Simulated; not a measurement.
# Density of states of glassy 39BaO-61TiO₂ (mol %)

Glassy 39BaO-61TiO₂ (mol %). The cell has 94 atoms. It was melted and quenched with a classical force field, then relaxed with the functional used here. Calculated with the PBE functional (a plane-wave cutoff of 420 eV and the Γ point alone). The curves show what each element contributes.

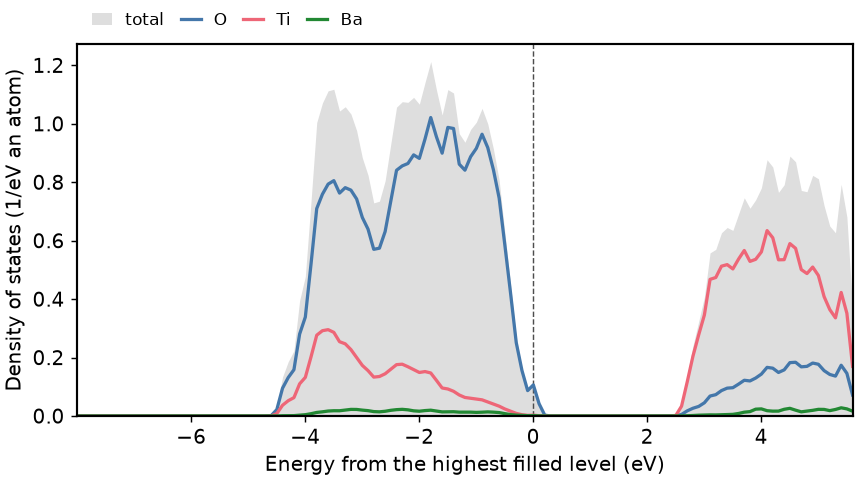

The gap between the highest filled and the lowest empty level is 2.7 eV. Only the Γ point was run; other k-points may narrow this a little. The uppermost 1.5 eV of filled states are almost all O p. In the first eV above the gap, Ti d has the largest share (about 80 %). The coloured curves come from projections on atomic orbitals, which miss part of the empty states. Gaps from PBE are as a rule too small. Another cell of the same composition would give somewhat different levels, above all at the edges of the gap, where single levels can stand apart from the rest.

Cost of the run (SCF and DOS, PBE, Ba7Ti11O29, 94 atoms, k-mesh 1×1×1, cutoff 420 eV): 22 s of wall time on 4 threads of Intel Xeon 6975P-C (Granite Rapids), shared host.
